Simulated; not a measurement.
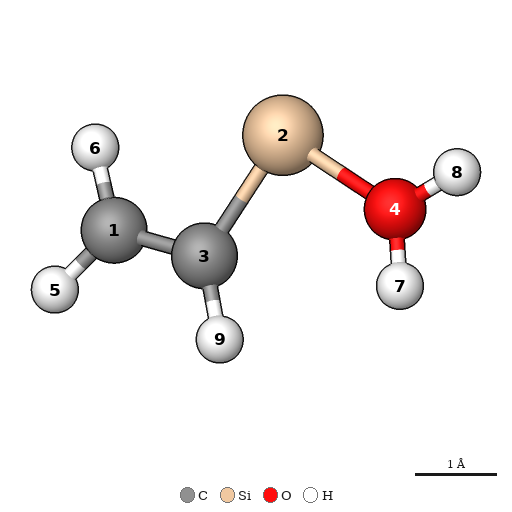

Orthographic view with a scale bar. State: charge +1, singlet. The geometry was computed by an optimisation with PBE0-D4/def2-TZVP. No frequency run is at hand to confirm it as a minimum.

Reconstruct the coordinates (Å) as seen: x to the right, y up, z towards the viewer, origin at the mean of the atomic positions.

```xyz
9
C2H5OSi
C   -1.65  -0.01  -0.91
Si   0.45   1.17   0.08
C   -0.53  -0.33  -0.24
O    1.84   0.25   0.98
H   -2.39  -0.75  -1.22
H   -1.89   1.02  -1.19
H    1.90  -0.70   1.15
H    2.61   0.71   1.34
H   -0.34  -1.37   0.01
```

Timing: the PBE0-D4/def2-TZVP run behind this (9 atoms in its input) took 33 s (wall time) on 2 threads of Arm Neoverse V1. The host was shared, and the program was a development build.
